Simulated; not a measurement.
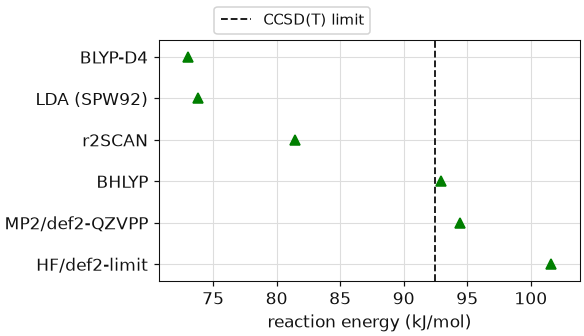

Electronic reaction energy of AlHSeCl₂ ([Cl][Al]([Cl])[SeH]) + PH₃O₂ (OPO) → PH₃SeO₂ (OP(O)[SeH]) + AlHCl₂ ([Cl][AlH][Cl]) (SMILES in brackets) at several levels (functionals in def2-TZVPP unless a basis is named), isolated molecules at PBE0-D4 triple-zeta geometries, minima by their frequencies, no zero-point or thermal terms. The line is frozen-core CCSD(T) at the basis limit (MP2 extrapolated from triple and quadruple zeta, plus CCSD(T) less MP2 in a smaller set). No dispersion term is added to r2SCAN and BHLYP. The distance of MP2/def2-QZVPP to the limit includes basis error.

**Which level comes closest to the line (CCSD(T) limit), and which misses most?**

Closest BHLYP (92.9 kJ/mol), against 92.5 kJ/mol; farthest BLYP-D4 (73.0 kJ/mol).

**What range do the values span, the line included?**

From 73.0 kJ/mol (BLYP-D4) to 101.6 kJ/mol (HF/def2-limit).

Caveats: no scalar relativity up to krypton; outer-core shells are correlated without core-valence functions, which makes the correlated values less sure.
